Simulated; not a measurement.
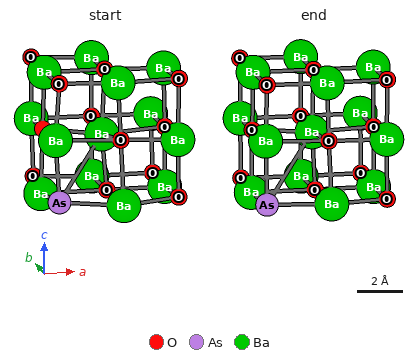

The structure of a defect cell of composition O31AsBa32 (cell charge −1) before (left) and after (right) a relaxation, at one scale.

Style: ball-and-stick. Shown: the atoms within 5.0 Å of the atom that moves most (axes of the cell of the calculation), slightly off an axis.

These are results of DFT, HSE06, PAW, plane waves, not measurements. Set-up: plane-wave cutoff 420 eV; k-point mesh 1 × 1 × 1; mesh shifted by (0.25, 0.25, 0.25); no spin polarisation; atoms relaxed in a fixed cell; force threshold 0.03 eV/Å; at most 80 steps.

**Describe what moved and what it gained.**

After 3 geometry steps the energy has fallen by 35.1 meV per cell of the calculation. The largest force component goes from 0.071 to 0.0046 eV/Å. The atom that moves furthest is a Ba atom (0.14 Å along [1 1 1]). Largest moves by element: Ba 0.14 Å, As 0.14 Å, O 0.11 Å. The cell doesn't change. Some distances before and after: As–Ba 4.256 → 4.532 Å, Ba–O 2.927 → 2.822 Å, Ba–O 2.986 → 2.887 Å, Ba–O 2.650 → 2.734 Å. Bond angles that change, for instance: O–Ba–O 166.1° → 172.1°, O–Ba–O 102.2° → 97.4°, O–Ba–O 83.3° → 86.4°. The run took 37 s on 1 × NVIDIA GB200 with 8 threads of Arm Neoverse-V2, peak memory 4.2 GiB.

Limits of the set-up: the cell is charged, on a uniform background, and energies carry no finite-size correction.
